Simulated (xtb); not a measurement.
# GFN2-xTB run of C2H7AlCl− (SMILES C[CH]([AlH3-])Cl)

Wanted: a structure relaxation of C2H7AlCl−. 

The calculation is run with xtb 6.7.1.

3 further runs of the same task are left out: 1 that didn't finish, 2 set aside as unsound or not needed.

### Step 1. The molecule

C2H7AlCl−: 11 atoms, total charge -1, spin state singlet. As SMILES, `C[CH]([AlH3-])Cl`. The shape comes from GFN2-xTB, which is rough for such elements, and wasn't checked as a minimum. The run starts from this shape.

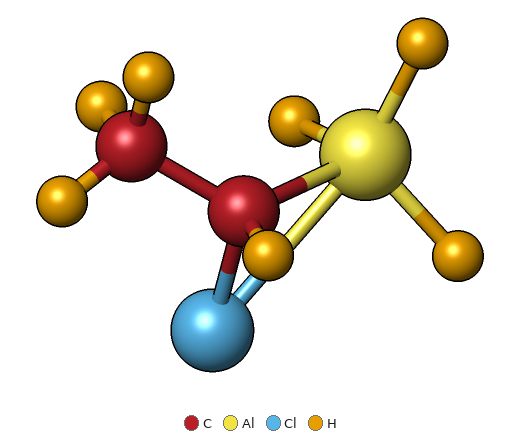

The structure, seen from a chosen angle (carbon red, aluminium yellow, chlorine blue, hydrogen amber).

### Step 2. A structure relaxation at GFN2-xTB

Input file .CHRG:

```
-1
```

Input file .UHF:

```
0
```

Input file input.xyz:

```xyz
11

C     -0.63497     1.40936    -0.09195
C     -0.63371    -0.08466     0.18017
Al     1.12806    -1.19672     0.20334
Cl    -1.05926    -0.92506    -1.36365
H     -0.43745     1.92720     0.84789
H     -1.58541     1.77281    -0.49969
H      0.16062     1.66273    -0.79282
H     -1.49163    -0.31574     0.83188
H      1.82905    -0.75605     1.58277
H      1.96957    -0.73785    -1.08541
H      0.75513    -2.75603     0.18747
```

Started as:

```console
xtb input.xyz --opt vtight > run.log 2> xtb.err
```

Output:

```text
* xtb version 6.7.1
[...]
          :  # basis functions                  35          :
[...]
          :  # electrons                        26          :
[...]
          :  Hamiltonian                  GFN2-xTB          :
[...]
          :  net charge                         -1          :
          :  unpaired electrons                  0          :
[...]
   *** convergence criteria satisfied after 16 iterations ***
[...]
   *** GEOMETRY OPTIMIZATION CONVERGED AFTER 6 ITERATIONS ***
[...]
   *** convergence criteria satisfied after 3 iterations ***
[...]
         ::                     SUMMARY                     ::
         :::::::::::::::::::::::::::::::::::::::::::::::::::::
         :: total energy             -13.710332368387 Eh    ::
         :: gradient norm              0.000168708129 Eh/a0 ::
         :: HOMO-LUMO gap              5.580717417448 eV    ::
         ::.................................................::
         :: SCC energy               -13.810795618959 Eh    ::
         :: -> isotropic ES            0.132020871719 Eh    ::
         :: -> anisotropic ES          0.006403413526 Eh    ::
         :: -> anisotropic XC         -0.006045975022 Eh    ::
         :: -> dispersion             -0.009807678010 Eh    ::
         :: repulsion energy           0.100463250572 Eh    ::
         :: add. restraining           0.000000000000 Eh    ::
         :: total charge              -1.000000000000 e     ::
         :::::::::::::::::::::::::::::::::::::::::::::::::::::
[...]
        13        2.0000           -0.1961851              -5.3385 (HOMO)
        14                          0.0089025               0.2423 (LUMO)
[...]
     #   Z          covCN         q      C6AA      α(0)
     1   6 C        3.791    -0.071    21.863     6.659
     2   6 C        3.602    -0.059    22.245     6.821
     3  13 Al       3.933     0.302    94.860    19.847
     4  17 Cl       1.446    -0.266   107.649    15.874
     5   1 H        0.924     0.005     2.968     2.694
     6   1 H        0.924    -0.003     3.109     2.757
     7   1 H        0.925     0.019     2.748     2.593
     8   1 H        0.923    -0.029     3.619     2.975
     9   1 H        0.863    -0.320    26.507     8.064
    10   1 H        0.864    -0.288    20.712     7.128
    11   1 H        0.865    -0.290    21.029     7.182
[...]
molecular dipole:
                 x           y           z       tot (Debye)
 q only:       -1.167       2.052       0.266
   full:       -1.092       2.213       0.493       6.396
molecular quadrupole (traceless):
[...]
          | TOTAL ENERGY              -13.710332368387 Eh   |
          | GRADIENT NORM               0.000168708129 Eh/α |
          | HOMO-LUMO GAP               5.580717417448 eV   |
           -------------------------------------------------
[...]
```

Standard error:

```text
normal termination of xtb
```

It also wrote xtbopt.xyz:

```text
11
 energy: -13.710332368387 gnorm: 0.000168708129 xtb: 6.7.1
C           -0.63097176410165        1.40556066741794       -0.08838811736537
C           -0.64108694964147       -0.08925767991060        0.17968861367305
Al           1.12516696558370       -1.19354493912915        0.20323472641240
Cl          -1.05902250285030       -0.92309520589586       -1.36932929103324
H           -0.43592312761484        1.91953974130368        0.85405795052075
H           -1.57595839198228        1.77680015383632       -0.50184273839180
H            0.17147761689847        1.65433621148965       -0.78309764636012
H           -1.50537003722753       -0.31695609145541        0.82383461311378
H            1.82815568409116       -0.74537581839421        1.57952429735089
H            1.96385841004540       -0.73353680347890       -1.08727681989446
H            0.75967409679936       -2.75448023578345        0.18959441197411
```

Run time: 0.26 s. Hardware: 1 thread of Intel Xeon at 2.50GHz (Skylake/Cascade Lake), shared host.

Steps, from the record of the run:

```csv
step,energy from the first frame kept (eV)
0,0.0000
1,0.0000
2,0.0000
3,-0.0001
4,-0.0001
5,-0.0001
```

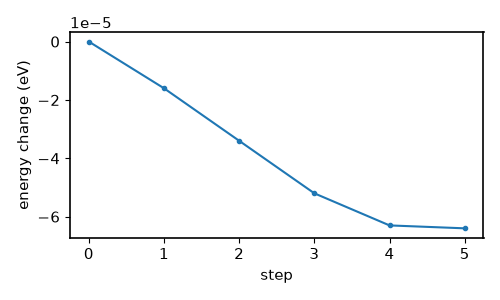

Energy along the run.

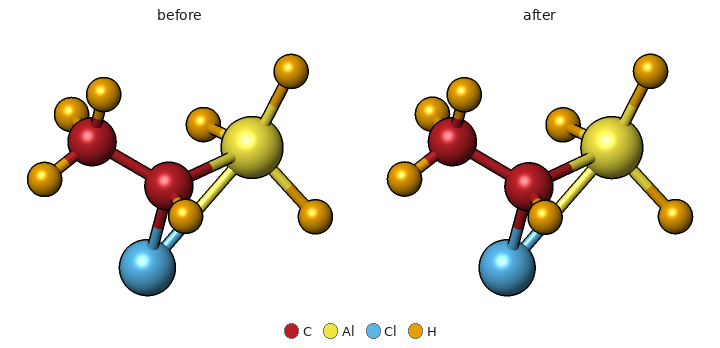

Before and after, at one scale.

After the run. Bond lengths: C1–C2 1.519 Å, C2–Al3 2.083 Å, C2–Cl4 1.808 Å, C1–H5 1.091 Å, C1–H6 1.096 Å, C1–H7 1.090 Å, C2–H8 1.102 Å, Al3–H9 1.609 Å, Al3–H10 1.606 Å, Al3–H11 1.603 Å. Some angles: C1–C2–Al3 121.2°, C1–C2–Cl4 107.7°, Al3–C2–Cl4 87.8°, C1–C2–H8 108.2°, Al3–C2–H8 123.3°, Cl4–C2–H8 103.0°, C2–C1–H5 108.2°, C2–C1–H6 113.2°, C2–C1–H7 110.0°, C2–Al3–H9 103.4°.

### Step 3. Summary of results

At GFN2-xTB:

```
                      quantity          value
       total energy at the end   -13.71033 Eh
                   HOMO energy       -5.34 eV
                   LUMO energy        0.24 eV
                 HOMO–LUMO gap        5.58 eV
             dispersion energy  -25.75 kJ/mol
mean polarisability (D4 model)     82.6 bohr³
```

At the final geometry: Bond lengths: C1–C2 1.519 Å, C2–Al3 2.083 Å, C2–Cl4 1.808 Å, C1–H5 1.091 Å, C1–H6 1.096 Å, C1–H7 1.090 Å, C2–H8 1.102 Å, Al3–H9 1.609 Å, Al3–H10 1.606 Å, Al3–H11 1.603 Å. Some angles: C1–C2–Al3 121.2°, C1–C2–Cl4 107.7°, Al3–C2–Cl4 87.8°, C1–C2–H8 108.2°, Al3–C2–H8 123.3°, Cl4–C2–H8 103.0°, C2–C1–H5 108.2°, C2–C1–H6 113.2°, C2–C1–H7 110.0°, C2–Al3–H9 103.4°. The optimisation took 6 steps and changed the energy by -0.000 eV.
